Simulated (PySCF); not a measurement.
# Geometry relaxation of C₃H₉B

The run: geometry relaxation of C₃H₉B, SMILES CB(C)C. Method and program: PBE0-D3(BJ)/def2-SVP geometry optimisation, gas phase (PySCF 2.14.0).

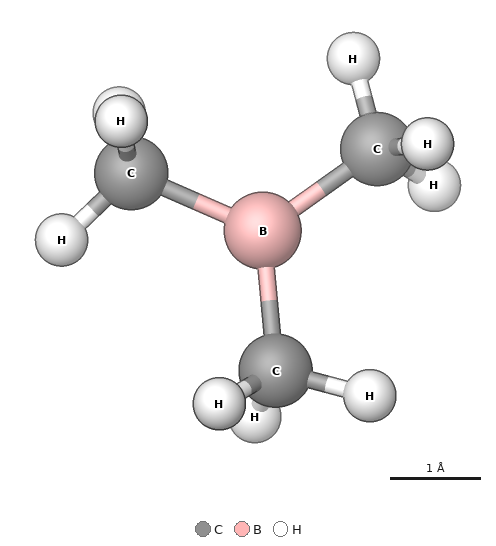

*The structure as given in the input (ball-and-stick view, seen on its broad side).*

## The input
```
{"job": {"xc": "PBE0", "basis": "def2-SVP", "d3": "d3bj", "grid": 2, "kind": "geom", "shake": 0.01}, "charge": 0, "multiplicity": 1}
C      1.213183    -0.281598     1.007748
B     -0.002853    -0.010789    -0.003709
C     -1.361732    -0.822839     0.130611
C      0.186856     1.072047    -1.148681
H      2.122383     0.217834     0.706059
H      1.387794    -1.311364     1.148622
H      0.930065     0.130569     1.985775
H     -1.282828    -1.632075     0.850676
H     -1.664133    -1.224865    -0.798223
H     -2.145919    -0.155510     0.466839
H     -0.792493     1.351568    -1.608770
H      0.653424     1.976822    -0.791716
H      0.766462     0.672830    -1.937827
```

The first line tells a small driver script what to run in PySCF; the rest is the geometry in Å.

Machine: 1 CPU thread, shared host.

Launch command:
```bash
OMP_NUM_THREADS=1 python <driver script> task.json out
```

## What the program printed
```
step   0  E = -144.30940314  max force = 0.047012
step   1  E = -144.31687207  max force = 0.005377
step   2  E = -144.31696653  max force = 0.000879
step   3  E = -144.31697707  max force = 0.000577
step   4  E = -144.31698094  max force = 0.000101
optimisation converged
```

## Trajectory as extended XYZ (Å, eV, eV/Å), 5 frames, from step=0 to step=4
```
13
Properties=species:S:1:pos:R:3:forces:R:3 step=0 energy=-3926.85887
C     1.2132   -0.2816    1.0077   -1.3284   1.5953  -0.7614
B    -0.0029   -0.0108   -0.0037    0.4672  -0.0818   0.1385
C    -1.3617   -0.8228    0.1306    1.5045   0.5671   1.1331
C     0.1869    1.0720   -1.1487   -2.4175  -0.0093   0.9905
H     2.1224    0.2178    0.7061    0.6441   0.2538  -0.1630
H     1.3878   -1.3114    1.1486    0.3041  -1.7874   0.3011
H     0.9301    0.1306    1.9858   -0.1100   0.0410   0.2575
H    -1.2828   -1.6321    0.8507   -0.0629  -0.3916   0.3463
H    -1.6641   -1.2249   -0.7982   -0.5667  -0.5630  -1.5805
H    -2.1459   -0.1555    0.4668   -0.5538   0.4938   0.1472
H    -0.7925    1.3516   -1.6088    0.4204  -0.0506   0.1618
H     0.6534    1.9768   -0.7917    0.5331   0.6069   0.2268
H     0.7665    0.6728   -1.9378    1.1660  -0.6743  -1.1978
13
Properties=species:S:1:pos:R:3:forces:R:3 step=1 energy=-3927.06212
C     1.2272   -0.2465    0.9504    0.2133  -0.0472   0.0433
B     0.0039   -0.0206   -0.0027   -0.1462   0.1035  -0.0175
C    -1.2956   -0.8899    0.1628   -0.0864  -0.0392   0.0405
C     0.0444    1.1039   -1.1033    0.2765   0.0075   0.1002
H     2.1617    0.2495    0.6460   -0.0188   0.0159   0.0068
H     1.4278   -1.3158    1.1286   -0.0077  -0.0046   0.0078
H     0.9492    0.1630    1.9415   -0.0291   0.0077  -0.0222
H    -1.2226   -1.7175    0.8825    0.0055  -0.0249   0.0197
H    -1.6272   -1.2958   -0.8079   -0.0105   0.0113  -0.0352
H    -2.1193   -0.2259    0.4898    0.0349  -0.0157  -0.0265
H    -0.9237    1.3727   -1.5331   -0.2358   0.0492  -0.0964
H     0.5562    2.0190   -0.7562   -0.0125  -0.0636  -0.0223
H     0.6708    0.7153   -1.9299    0.0168   0.0001   0.0020
13
Properties=species:S:1:pos:R:3:forces:R:3 step=2 energy=-3927.06468
C     1.2358   -0.2444    0.9510    0.0196  -0.0452  -0.0119
B    -0.0003   -0.0205    0.0032   -0.0375   0.0272  -0.0141
C    -1.3036   -0.8919    0.1618    0.0244  -0.0229   0.0408
C     0.0457    1.1018   -1.0998   -0.0058   0.0195  -0.0058
H     2.1651    0.2583    0.6429   -0.0188   0.0090  -0.0059
H     1.4411   -1.3127    1.1308   -0.0048   0.0050   0.0030
H     0.9559    0.1663    1.9407   -0.0147   0.0078   0.0028
H    -1.2346   -1.7244    0.8777    0.0009   0.0015  -0.0040
H    -1.6326   -1.2895   -0.8142    0.0098   0.0119  -0.0085
H    -2.1258   -0.2274    0.4872    0.0036   0.0025  -0.0022
H    -0.9287    1.3733   -1.5349    0.0262  -0.0073   0.0078
H     0.5608    2.0134   -0.7545   -0.0022  -0.0023  -0.0047
H     0.6739    0.7091   -1.9233   -0.0006  -0.0067   0.0028
13
Properties=species:S:1:pos:R:3:forces:R:3 step=3 energy=-3927.06497
C     1.2325   -0.2464    0.9502    0.0147  -0.0036  -0.0176
B    -0.0023   -0.0169    0.0020   -0.0052  -0.0167   0.0112
C    -1.3011   -0.8929    0.1653    0.0004   0.0015  -0.0010
C     0.0467    1.1048   -1.1018   -0.0262   0.0000  -0.0013
H     2.1612    0.2575    0.6434    0.0004   0.0045   0.0031
H     1.4358   -1.3151    1.1293   -0.0035   0.0067  -0.0019
H     0.9494    0.1643    1.9393   -0.0055   0.0045   0.0018
H    -1.2273   -1.7262    0.8797    0.0050   0.0077  -0.0073
H    -1.6300   -1.2887   -0.8115   -0.0004   0.0034  -0.0016
H    -2.1242   -0.2309    0.4928   -0.0080   0.0004   0.0007
H    -0.9266    1.3774   -1.5389    0.0297  -0.0065   0.0101
H     0.5635    2.0156   -0.7577    0.0007   0.0048   0.0010
H     0.6753    0.7088   -1.9235   -0.0019  -0.0068   0.0026
13
Properties=species:S:1:pos:R:3:forces:R:3 step=4 energy=-3927.06508
C     1.2332   -0.2456    0.9493    0.0005  -0.0027  -0.0023
B    -0.0033   -0.0177    0.0035    0.0050  -0.0052  -0.0009
C    -1.3024   -0.8927    0.1650   -0.0022   0.0032  -0.0001
C     0.0469    1.1035   -1.1000   -0.0049   0.0037   0.0020
H     2.1603    0.2608    0.6415    0.0009   0.0008   0.0019
H     1.4383   -1.3136    1.1287    0.0010   0.0021   0.0014
H     0.9494    0.1655    1.9382   -0.0002   0.0004   0.0008
H    -1.2286   -1.7275    0.8774    0.0008  -0.0003  -0.0018
H    -1.6305   -1.2858   -0.8132   -0.0003   0.0005   0.0006
H    -2.1259   -0.2314    0.4933   -0.0024  -0.0020   0.0010
H    -0.9247    1.3767   -1.5379   -0.0003   0.0021  -0.0030
H     0.5647    2.0141   -0.7566    0.0016   0.0019  -0.0004
H     0.6754    0.7051   -1.9206    0.0005  -0.0044   0.0008
```

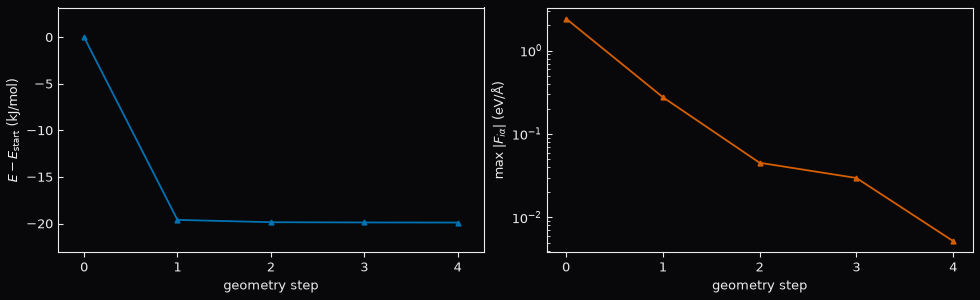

*Progress of the relaxation, step by step (steps are counted from 0).*

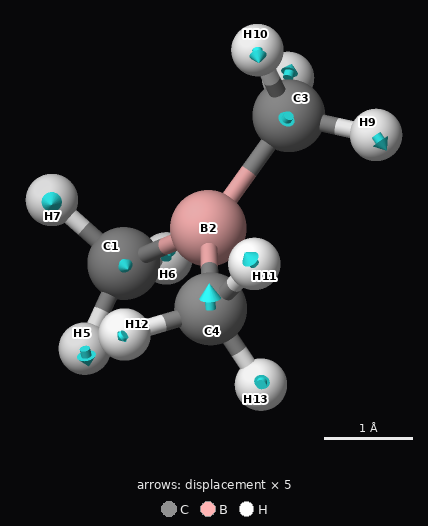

*The starting structure with the displacements as teal arrows, magnified 5 times (ball-and-stick view, seen at a tilt). The two geometries are laid on each other by the best rigid fit.*

After 4 geometry steps the energy has fallen by 19.9 kJ/mol. The largest force component goes from 2.4 to 0.0052 eV/Å. C4 moves most after the best rigid fit: 0.063 Å. Largest moves by element: C 0.063 Å, H 0.054 Å, B 0.012 Å. Among the contacts that change: C4–H13 1.057 → 1.108 Å, C1–H6 1.054 → 1.102 Å, C3–H9 1.056 → 1.104 Å, C1–B2 1.605 → 1.573 Å. Among the angles that change: B2–C4–H11 111.3° → 115.3°, B2–C4–H13 110.3° → 106.3°, H12–C4–H13 109.1° → 105.2°. (Atoms are counted from 1 in the order of the input.)

## Key numbers

- outcome: converged
- total energy: −144.316981 hartree
- dipole moment: 0.05 D
- point group: C1
- wall time: 21 s
- peak memory: 0.54 GiB

Hardware: one thread of Arm Neoverse V1. The machine was shared with other jobs.
